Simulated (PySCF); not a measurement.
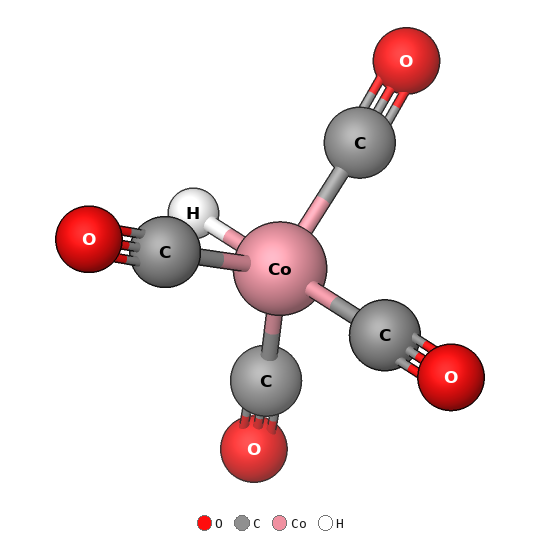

(Drawn from a calculation with PySCF.)

Multiple sticks mark multiple bonds (one Kekulé form).

Charge 0, singlet.

Question: What is the molecular formula?

Answer: C₄HCoO₄, 10 atoms: 4 carbon, 1 hydrogen, 1 cobalt and 4 oxygen.

Question: What is its SMILES?

Answer: [O+]#[C-]->[CoH](<-[C-]#[O+])(<-[C-]#[O+])<-[C-]#[O+]

Question: Count the bonded pairs by element.

Answer: 4 C–Co, 4 C–O, 1 Co–H.

The PBE0-D3(BJ)/def2-TZVP geometry optimisation behind this (10 atoms in its input) took 3.3 min of wall time on one thread of AMD EPYC 9R45, with a peak memory of 1.8 GiB. The host was shared with other jobs, which can slow a run.
